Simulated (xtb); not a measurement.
# One shape, several levels: the pair GeNH3···CHN

Aim: a comparison of 3 runs (GFN2-xTB, GFN0-xTB, GFN1-xTB) of the pair GeNH3···CHN. 

The results are computed with xtb 6.7.1.

2 further runs of the same task are left out: 2 set aside as unsound or not needed.

### Step 1. The molecule

The species is CH4GeN2 (8 atoms), meant as a singlet with charge 0. The shape was relaxed beforehand at GFN2-xTB.

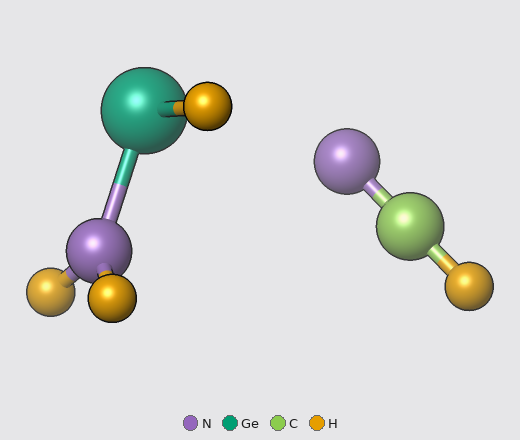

The structure, seen from a chosen angle (nitrogen purple, germanium teal, carbon green, hydrogen amber).

### Step 2. Energy and forces at GFN2-xTB (run 1)

File geom.xyz:

```xyz
8

N     -0.72466     1.37341    -0.51220
Ge     0.77262     0.71897    -1.30059
C      0.26793    -2.08678     0.76719
N      0.63248    -1.62131    -0.20585
H     -1.58209     1.52001    -1.02321
H     -0.83951     1.69023     0.43667
H      1.63221     0.87142     0.11068
H     -0.06679    -2.52316     1.67142
```

Run with:

```sh
$ xtb geom.xyz --grad --json | tee xtb.out
```

What it wrote:

```text
* xtb version 6.7.1
[...]
          :  # basis functions                  26          :
[...]
          :  # electrons                        22          :
[...]
          :  Hamiltonian                  GFN2-xTB          :
[...]
          :  net charge                          0          :
          :  unpaired electrons                  0          :
[...]
   *** convergence criteria satisfied after 16 iterations ***
[...]
         ::                     SUMMARY                     ::
         :::::::::::::::::::::::::::::::::::::::::::::::::::::
         :: total energy             -11.897864918199 Eh    ::
         :: gradient norm              0.000757318973 Eh/a0 ::
         :: HOMO-LUMO gap              2.417386339697 eV    ::
         ::.................................................::
         :: SCC energy               -12.072871725646 Eh    ::
         :: -> isotropic ES            0.011877501540 Eh    ::
         :: -> anisotropic ES          0.001886936564 Eh    ::
         :: -> anisotropic XC          0.022732866819 Eh    ::
         :: -> dispersion             -0.004502146298 Eh    ::
         :: repulsion energy           0.175006807447 Eh    ::
         :: add. restraining           0.000000000000 Eh    ::
         :: total charge              -0.000000000000 e     ::
         :::::::::::::::::::::::::::::::::::::::::::::::::::::
[...]
        11        2.0000           -0.3421830              -9.3113 (HOMO)
        12                         -0.2533457              -6.8939 (LUMO)
[...]
          | TOTAL ENERGY              -11.897864918199 Eh   |
          | GRADIENT NORM               0.000757318973 Eh/α |
          | HOMO-LUMO GAP               2.417386339697 eV   |
           -------------------------------------------------
[...]
```

Standard error:

```text
normal termination of xtb
```

It took 0.029 s on 1 thread of Intel Xeon Platinum 8488C (Sapphire Rapids), shared host.

### Step 3. Energy and gradient at GFN0-xTB (run 2)

File struc.tmol:

```
$coord
     -1.369408933471      2.595368756822     -0.967917721033  n
      1.460040198408      1.358656391822     -2.457758900427  ge
      0.506314320571     -3.943442682347      1.449778985552  c
      1.195213979303     -3.063831863117     -0.389000122754  n
     -2.989716804509      2.872402606692     -1.933586667978  h
     -1.586443978885      3.194071787626      0.825186706840  h
      3.084429877875      1.646745139521      0.209154887474  h
     -0.126214807864     -4.768081368611      3.158526039222  h
$end
```

Run with:

```sh
$ xtb struc.tmol --gfn 0 --uhf 0 --grad --parallel 1 > run.log 2> xtb.err
```

What it wrote:

```text
* xtb version 6.7.1
[...]
          :  # basis functions                  30          :
[...]
          :  # electrons                        22          :
[...]
 Zeroth order Hamiltonian       ...        0 min,  0.000 sec ( 12.033%)
[...]
         ::                     SUMMARY                     ::
         :::::::::::::::::::::::::::::::::::::::::::::::::::::
         :: total energy             -12.208554028471 Eh    ::
         :: gradient norm              0.018196059581 Eh/a0 ::
         :: HOMO-LUMO gap              4.004940274999 eV    ::
         ::.................................................::
         :: H0 energy                -12.149410085978 Eh    ::
         :: repulsion energy           0.177229666844 Eh    ::
         :: electrostat energy        -0.224669899557 Eh    ::
         :: -> Gsolv                   0.000000000000 Eh    ::
         ::    -> Gsasa                0.000000000000 Eh    ::
         ::    -> Gshift               0.000000000000 Eh    ::
         :: dispersion energy         -0.001761684800 Eh    ::
         :: short-range corr.         -0.009942024980 Eh    ::
         :: add. restraining           0.000000000000 Eh    ::
         :: total charge               0.000000000000 e     ::
         :::::::::::::::::::::::::::::::::::::::::::::::::::::
[...]
        11        2.0000           -0.4308622             -11.7244 (HOMO)
        12                         -0.2836833              -7.7194 (LUMO)
[...]
          | TOTAL ENERGY              -12.208554028471 Eh   |
          | GRADIENT NORM               0.018196059581 Eh/α |
          | HOMO-LUMO GAP               4.004940274999 eV   |
           -------------------------------------------------
[...]
```

Standard error:

```text
normal termination of xtb
```

Run time: 0.029 s. Hardware: 1 thread of Intel Xeon Platinum 8488C (Sapphire Rapids), shared host.

### Step 4. Energy and gradient at GFN1-xTB (run 3)

File input.xyz:

```xyz
8

N     -0.724660     1.373410    -0.512200
Ge     0.772620     0.718970    -1.300590
C      0.267930    -2.086780     0.767190
N      0.632480    -1.621310    -0.205850
H     -1.582090     1.520010    -1.023210
H     -0.839510     1.690230     0.436670
H      1.632210     0.871420     0.110680
H     -0.066790    -2.523160     1.671420
```

Run with:

```sh
$ xtb input.xyz --json --grad --gfn 1 --parallel 1 | tee run.log
```

What it wrote:

```text
* xtb version 6.7.1
[...]
          :  # basis functions                  30          :
[...]
          :  # electrons                        22          :
[...]
          :  Hamiltonian                  GFN1-xTB          :
[...]
          :  net charge                          0          :
          :  unpaired electrons                  0          :
[...]
   *** convergence criteria satisfied after 11 iterations ***
[...]
         ::                     SUMMARY                     ::
         :::::::::::::::::::::::::::::::::::::::::::::::::::::
         :: total energy             -12.252726192238 Eh    ::
         :: gradient norm              0.042710612049 Eh/a0 ::
         :: HOMO-LUMO gap              2.661203432237 eV    ::
         ::.................................................::
         :: SCC energy               -12.422629511441 Eh    ::
         :: -> electrostatic           0.036652681594 Eh    ::
         :: repulsion energy           0.172301252458 Eh    ::
         :: dispersion energy         -0.002397933256 Eh    ::
         :: halogen bond corr.         0.000000000000 Eh    ::
         :: add. restraining           0.000000000000 Eh    ::
         :: total charge              -0.000000000000 e     ::
         :::::::::::::::::::::::::::::::::::::::::::::::::::::
[...]
        11        2.0000           -0.3683791             -10.0241 (HOMO)
        12                         -0.2705816              -7.3629 (LUMO)
[...]
          | TOTAL ENERGY              -12.252726192238 Eh   |
          | GRADIENT NORM               0.042710612049 Eh/α |
          | HOMO-LUMO GAP               2.661203432237 eV   |
           -------------------------------------------------
[...]
```

Standard error:

```text
normal termination of xtb
```

Wall time 0.03 s (1 thread of Intel Xeon Platinum 8488C (Sapphire Rapids), shared host).

### Step 5. All runs side by side

| run | level | energy (Eh) | dipole moment (D) | HOMO energy (eV) | LUMO energy (eV) | wall time |
| --- | --- | --- | --- | --- | --- | --- |
| 1 | GFN2-xTB | -11.897865 | 3.36 | -9.31 | -6.89 | 0.029 s |
| 2 | GFN0-xTB | -12.208554 | 5.63 | -11.72 | -7.72 | 0.029 s |
| 3 | GFN1-xTB | -12.252726 | 4.82 | -10.02 | -7.36 | 0.03 s |

### Step 6. What came out

| quantity | value |
| --- | --- |
| run 3: total energy | -12.25273 Eh |
| run 3: dipole moment | 4.82 D |
| run 3: HOMO energy | -10.02 eV |
| run 3: LUMO energy | -7.36 eV |
| run 3: HOMO–LUMO gap | 2.66 eV |
| run 3: dispersion energy | -6.30 kJ/mol |
| run 3: largest force on an atom | 1.485 eV/Å |

**Reading.** The dipole moment (its size) runs from 3.36 D (GFN2-xTB) to 5.63 D (GFN0-xTB). The HOMO–LUMO gap runs from 2.42 eV (GFN2-xTB) to 4.00 eV (GFN0-xTB). Force-field and semi-empirical energies have zeros of their own, so their totals don't compare. All runs together took 0.088 s, the longest 0.03 s.
